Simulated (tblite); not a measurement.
Geometry relaxation of C2H9AlGeO4

- system: C2H9AlGeO4
- method: GFN2-xTB geometry optimisation, gas phase (tblite 0.8.0)

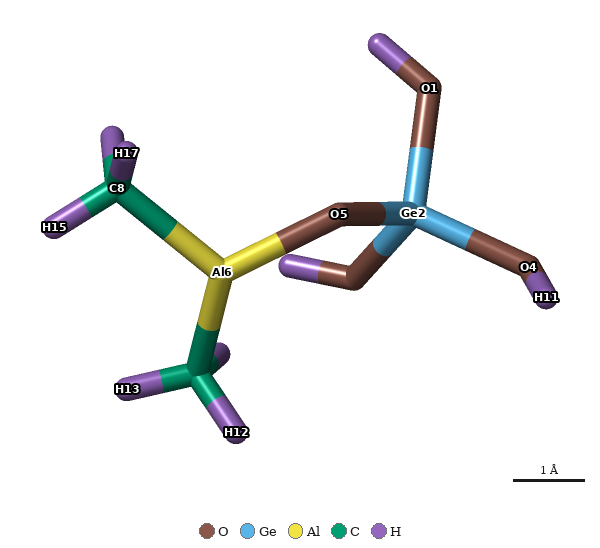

*The starting structure (stick view, seen at a tilt; atoms are numbered from 1 in the order of the input). Sticks mark near contacts.*

## Key numbers

```csv
quantity,value
outcome,converged
total energy,−769.6260 eV
hardware,"1 CPU thread, shared host"
wall time,4.3 s
peak memory,0.17 GiB
```

## The input
```
{"job": {"kind": "relax", "xc": "GFN2-xTB", "basis": "xTB"}, "charge": 0, "multiplicity": 1}
O     -0.238171     1.357758    -3.617089
Ge     1.196242     0.879915    -2.497386
O      1.011388    -0.925986    -2.032924
O      2.786785     1.124424    -3.394446
O      1.133747     1.944858    -0.986234
Al     0.911088     1.303257     0.756269
C      1.413142    -0.560440     1.071006
C     -0.719872     1.891866     1.648401
H     -1.180599     1.296377    -3.385009
H      0.280149    -1.274236    -1.496235
H      3.528627     1.658883    -3.073964
H      2.471289    -0.591760     1.077096
H      1.057114    -0.860391     1.978936
H      1.069961    -1.144618     0.316873
H     -0.756640     1.470189     2.625702
H     -1.564602     1.573118     1.097509
H     -0.743621     2.922823     1.733828
```

The first line tells a small driver script what to run in tblite; the rest is the geometry in Å.

Command:
```bash
OMP_NUM_THREADS=1 python <driver script> task.json out
```

## Output
```
step      E/eV     max force
  0    -767.37656    2.914
  1    -767.91940    2.341
  2    -768.31623    1.062
  3    -768.50521    1.531
  4    -768.75397    1.817
  5    -768.85750    0.829
  6    -768.89976    0.629
  7    -768.94841    0.619
  8    -768.98342    0.488
  9    -769.00942    0.338
 10    -769.02353    0.367
 11    -769.03761    0.404
 12    -769.05445    0.344
 13    -769.07100    0.360
 14    -769.08807    0.368
 15    -769.10671    0.395
 16    -769.12563    0.391
 17    -769.14250    0.325
 18    -769.15707    0.309
 19    -769.17156    0.346
 20    -769.18919    0.526
 21    -769.21056    0.645
 22    -769.23471    0.641
 23    -769.25967    0.485
 24    -769.28190    0.336
 25    -769.29770    0.424
 26    -769.31492    0.633
 27    -769.33314    0.501
 28    -769.35179    0.250
 29    -769.35918    0.240
 30    -769.37127    0.299
 31    -769.38458    0.381
 32    -769.39979    0.410
 33    -769.39071    0.983
 34    -769.41692    0.241
 35    -769.42306    0.259
 36    -769.43958    0.342
 37    -769.44528    0.346
 38    -769.45594    0.182
 39    -769.46004    0.204
 40    -769.46518    0.209
 41    -769.47000    0.224
 42    -769.47604    0.204
 43    -769.48204    0.152
 44    -769.48728    0.180
 45    -769.48663    0.636
 46    -769.49390    0.157
 47    -769.49638    0.112
 48    -769.50020    0.093
 49    -769.50238    0.085
 50    -769.50360    0.066
 51    -769.50442    0.058
 52    -769.50529    0.066
 53    -769.50643    0.084
 54    -769.50764    0.083
 55    -769.50861    0.075
 56    -769.50927    0.051
 57    -769.50981    0.058
 58    -769.51049    0.080
 59    -769.51144    0.088
 60    -769.51248    0.093
 61    -769.51337    0.063
 62    -769.51418    0.073
 63    -769.51488    0.117
 64    -769.51595    0.152
 65    -769.51718    0.150
 66    -769.51838    0.128
 67    -769.51950    0.078
 68    -769.52059    0.056
 69    -769.52154    0.065
 70    -769.52241    0.072
 71    -769.52323    0.071
 72    -769.52387    0.113
 73    -769.52114    0.432
 74    -769.52526    0.065
 75    -769.52581    0.054
 76    -769.52942    0.115
 77    -769.53072    0.135
 78    -769.53346    0.176
 79    -769.53503    0.107
 80    -769.53521    0.461
 81    -769.53793    0.104
 82    -769.53964    0.160
 83    -769.53531    1.019
 84    -769.54322    0.169
 85    -769.54555    0.117
 86    -769.49675    2.024
 87    -769.54775    0.073
 88    -769.54931    0.070
 89    -769.50280    1.967
 90    -769.55113    0.074
 91    -769.55260    0.062
 92    -769.50067    2.035
 93    -769.55419    0.060
 94    -769.55548    0.070
 95    -769.50431    2.029
 96    -769.55703    0.075
 97    -769.55823    0.094
 98    -769.54049    1.403
 99    -769.56020    0.113
100    -769.56144    0.154
101    -769.56030    0.767
102    -769.56384    0.220
103    -769.56476    0.244
104    -769.56708    0.524
105    -769.56927    0.270
106    -769.57230    0.085
107    -769.57585    0.083
108    -769.57674    0.430
109    -769.57958    0.092
110    -769.58150    0.112
111    -769.57366    1.067
112    -769.58750    0.242
113    -769.59065    0.151
114    -769.55938    1.566
115    -769.59440    0.094
116    -769.59615    0.071
117    -769.59805    0.389
118    -769.59906    0.222
119    -769.59995    0.164
120    -769.60332    0.083
121    -769.60485    0.082
122    -769.60628    0.151
123    -769.60828    0.167
124    -769.61123    0.124
125    -769.61265    0.133
126    -769.61462    0.089
127    -769.61543    0.224
128    -769.61642    0.065
129    -769.61676    0.052
130    -769.61714    0.040
131    -769.61733    0.047
132    -769.61765    0.050
133    -769.61792    0.043
134    -769.61826    0.027
135    -769.61858    0.044
136    -769.61890    0.047
137    -769.61916    0.035
138    -769.61936    0.035
139    -769.61954    0.039
140    -769.61969    0.059
141    -769.61987    0.050
142    -769.62005    0.031
143    -769.62038    0.046
144    -769.62058    0.049
145    -769.62100    0.044
146    -769.62132    0.043
147    -769.62164    0.041
148    -769.62194    0.044
149    -769.62222    0.041
150    -769.62248    0.038
151    -769.62272    0.032
152    -769.62297    0.034
153    -769.62322    0.039
154    -769.62344    0.044
155    -769.62345    0.098
156    -769.62369    0.032
157    -769.62376    0.032
158    -769.62390    0.035
159    -769.62397    0.027
160    -769.62408    0.020
161    -769.62412    0.020
162    -769.62417    0.023
163    -769.62422    0.023
164    -769.62427    0.018
165    -769.62433    0.020
166    -769.62438    0.021
167    -769.62444    0.018
168    -769.62452    0.025
169    -769.62462    0.028
170    -769.62474    0.027
171    -769.62486    0.023
172    -769.62494    0.019
173    -769.62499    0.014
174    -769.62502    0.015
175    -769.62505    0.012
176    -769.62509    0.013
177    -769.62512    0.014
178    -769.62515    0.015
179    -769.62518    0.016
180    -769.62521    0.014
181    -769.62525    0.017
182    -769.62528    0.015
183    -769.62532    0.014
184    -769.62534    0.014
185    -769.62536    0.010
186    -769.62538    0.011
187    -769.62540    0.012
188    -769.62542    0.014
189    -769.62544    0.015
190    -769.62546    0.012
191    -769.62548    0.012
192    -769.62551    0.012
193    -769.62554    0.011
194    -769.62558    0.014
195    -769.62561    0.019
196    -769.62565    0.020
197    -769.62568    0.015
198    -769.62572    0.012
199    -769.62574    0.011
200    -769.62575    0.009
201    -769.62575    0.009
202    -769.62593    0.008
203    -769.62596    0.011
204    -769.62597    0.003
```

## Trajectory as extended XYZ (Å, eV, eV/Å), 6 of the 27 frames kept, from step=0 to step=204
```
17
Properties=species:S:1:pos:R:3:forces:R:3 step=0 energy=-767.37656
O    -0.2382    1.3578   -3.6171    0.9410  -0.3640   0.6670
Ge    1.1962    0.8799   -2.4974   -0.3860   0.4030   0.1260
O     1.0114   -0.9260   -2.0329    0.0490   1.0220  -0.3780
O     2.7868    1.1244   -3.3944   -1.2900  -0.3310   0.5030
O     1.1337    1.9449   -0.9862    0.0030  -1.8650   1.0870
Al    0.9111    1.3033    0.7563   -0.3430   0.6180  -2.8270
C     1.4131   -0.5604    1.0710    1.2800   2.5700   0.0680
C    -0.7199    1.8919    1.6484    0.9020  -0.7320  -0.0850
H    -1.1806    1.2964   -3.3850    0.9670  -0.1010   0.2520
H     0.2801   -1.2742   -1.4962    0.3710   0.7100  -0.5730
H     3.5286    1.6589   -3.0740   -0.8090  -0.2380   0.2340
H     2.4713   -0.5918    1.0771    1.3810  -0.4620   0.0260
H     1.0571   -0.8604    1.9789   -0.8900  -0.9460   2.3850
H     1.0700   -1.1446    0.3169   -0.8460  -1.7920  -1.9640
H    -0.7566    1.4702    2.6257   -0.1060  -0.3730   0.7720
H    -1.5646    1.5731    1.0975   -0.9080  -0.3020  -0.5120
H    -0.7436    2.9228    1.7338   -0.3160   2.1850   0.2210
17
Properties=species:S:1:pos:R:3:forces:R:3 step=40 energy=-769.46518
O    -0.1506    1.8223   -3.4978    0.0130   0.0300  -0.0870
Ge    0.9566    0.8779   -2.6177   -0.0940  -0.0150  -0.0220
O     0.7897   -0.8035   -3.0173   -0.0600  -0.0460   0.1100
O     2.4461    1.4810   -3.1892    0.0640   0.0530   0.1050
O     0.7165    1.0173   -0.9157    0.0540  -0.1000  -0.0120
Al    0.4759    0.7711    0.7315    0.1450   0.0100  -0.0990
C     1.6358   -0.7110    1.4181   -0.0250   0.0340   0.0130
C    -0.7900    2.0596    1.5579    0.0390   0.0630   0.0350
H    -1.0768    1.5916   -3.5152    0.0110  -0.0830   0.0460
H     0.8307   -1.4288   -2.2913    0.0190   0.1380  -0.1550
H     3.2433    1.3626   -2.6749   -0.0690  -0.0390   0.0010
H     2.6872   -0.4175    1.3089   -0.0180  -0.0340   0.0080
H     1.4695   -0.9110    2.4771    0.0070  -0.0390   0.0120
H     1.5250   -1.6594    0.8775   -0.0250   0.0890   0.0430
H    -0.8165    1.9631    2.6427   -0.0320  -0.0390   0.0670
H    -1.8157    1.9665    1.1914    0.0030  -0.0120  -0.0230
H    -0.4706    3.0841    1.3364   -0.0310  -0.0110  -0.0420
17
Properties=species:S:1:pos:R:3:forces:R:3 step=80 energy=-769.53521
O    -0.2942    1.9521   -3.2353   -0.1310  -0.1390  -0.1160
Ge    0.8378    0.8455   -2.6015    0.0690   0.0840  -0.0830
O     0.4743   -0.6797   -3.3411    0.0640  -0.0130   0.0320
O     2.4013    1.4124   -3.0597    0.2970  -0.1210   0.3230
O     0.7322    0.7377   -0.8967    0.0390   0.0100  -0.0060
Al    0.5498    0.7252    0.7726   -0.0160  -0.0140   0.0340
C     1.6842   -0.6668    1.6302    0.0220  -0.0390  -0.0120
C    -0.7167    2.0672    1.5039   -0.0160   0.0280   0.0080
H    -0.9919    1.5347   -3.7454    0.0710   0.1120   0.0710
H     1.0335   -1.4205   -3.1094   -0.0470   0.0660  -0.0210
H     3.1082    1.3910   -2.4027   -0.3590   0.0350  -0.2880
H     2.7514   -0.4649    1.4924    0.0020  -0.0070   0.0380
H     1.4991   -0.7545    2.7015    0.0270   0.0090  -0.0170
H     1.4995   -1.6480    1.1815    0.0050  -0.0300   0.0170
H    -0.7637    2.0187    2.5937   -0.0460   0.0310  -0.0340
H    -1.7304    1.9329    1.1124    0.0160  -0.0130   0.0380
H    -0.4185    3.0830    1.2257    0.0030   0.0010   0.0170
17
Properties=species:S:1:pos:R:3:forces:R:3 step=128 energy=-769.61642
O    -0.0196    1.9976   -3.3388   -0.0070   0.0070   0.0060
Ge    0.8950    0.7513   -2.5917    0.0130  -0.0040  -0.0180
O     0.4049   -0.7436   -3.2822   -0.0540   0.0310  -0.0180
O     2.5577    1.0235   -2.9292    0.0380   0.0040   0.0000
O     0.6613    0.7387   -0.8914   -0.0070  -0.0120   0.0010
Al    0.5252    0.6946    0.7837    0.0010  -0.0050   0.0050
C     1.6887   -0.6883    1.6298    0.0130  -0.0120  -0.0020
C    -0.7435    2.0513    1.5031    0.0030   0.0130   0.0110
H    -0.9240    1.7776   -3.5531   -0.0040   0.0010   0.0220
H     0.9315   -1.5111   -3.0730    0.0590  -0.0030   0.0250
H     2.8837    1.8969   -2.7194   -0.0120  -0.0250  -0.0280
H     2.7500   -0.4824    1.4572    0.0000   0.0270  -0.0140
H     1.5473   -0.7646    2.7087   -0.0210   0.0030  -0.0030
H     1.5023   -1.6779    1.1998   -0.0200  -0.0060   0.0110
H    -0.8011    2.0304    2.5918   -0.0080  -0.0100   0.0160
H    -1.7571    1.9088    1.1161    0.0010  -0.0140  -0.0030
H    -0.4461    3.0632    1.2110    0.0060   0.0070  -0.0120
17
Properties=species:S:1:pos:R:3:forces:R:3 step=168 energy=-769.62452
O     0.0109    2.0049   -3.3196    0.0020   0.0060   0.0080
Ge    0.9185    0.7413   -2.5894   -0.0060   0.0010  -0.0010
O     0.4136   -0.7631   -3.2496    0.0000  -0.0110   0.0060
O     2.5767    0.9723   -2.9768    0.0090   0.0030  -0.0020
O     0.6930    0.7426   -0.8871    0.0040   0.0080  -0.0060
Al    0.5234    0.6983    0.7857   -0.0190   0.0030  -0.0150
C     1.6631   -0.6906    1.6475   -0.0010   0.0050   0.0010
C    -0.7637    2.0436    1.5012    0.0130  -0.0050  -0.0080
H    -0.9359    1.8799   -3.3363   -0.0060   0.0000   0.0020
H     1.0427   -1.4765   -3.1591   -0.0090   0.0000   0.0030
H     2.8872    1.8745   -2.9385    0.0020   0.0080   0.0020
H     2.7240   -0.5092    1.4480    0.0060   0.0010   0.0070
H     1.5332   -0.7286    2.7296    0.0070  -0.0100   0.0040
H     1.4456   -1.6876    1.2513   -0.0080  -0.0020   0.0100
H    -0.8191    2.0209    2.5908   -0.0010  -0.0050  -0.0130
H    -1.7766    1.8837    1.1176    0.0140   0.0000   0.0030
H    -0.4805    3.0595    1.2070   -0.0080  -0.0020  -0.0020
17
Properties=species:S:1:pos:R:3:forces:R:3 step=204 energy=-769.62597
O     0.0023    2.0279   -3.2802    0.0000   0.0000   0.0000
Ge    0.9302    0.7547   -2.5944    0.0000   0.0000   0.0010
O     0.4094   -0.7408   -3.2622   -0.0020   0.0020  -0.0010
O     2.5785    1.0015   -3.0134   -0.0010  -0.0020   0.0000
O     0.7401    0.7285   -0.8879    0.0000   0.0010   0.0000
Al    0.5460    0.6845    0.7813    0.0000   0.0000   0.0000
C     1.6633   -0.7009    1.6782    0.0010  -0.0020   0.0010
C    -0.7618    2.0261    1.4621   -0.0010   0.0010   0.0000
H    -0.9450    1.9061   -3.2651    0.0000   0.0000   0.0000
H     1.0188   -1.4691   -3.1584    0.0020  -0.0020   0.0000
H     2.8855    1.9042   -2.9598    0.0010   0.0020   0.0000
H     2.7234   -0.5788    1.4333   -0.0020   0.0000   0.0000
H     1.5698   -0.6724    2.7647    0.0000   0.0000  -0.0020
H     1.3884   -1.7093    1.3528    0.0010   0.0020   0.0010
H    -0.8185    2.0351    2.5514    0.0000   0.0000  -0.0010
H    -1.7705    1.8304    1.0846    0.0020   0.0010   0.0010
H    -0.5037    3.0386    1.1352   -0.0010  -0.0030   0.0010
```

Hardware: one thread of Arm Neoverse V1. The machine was shared with other jobs.
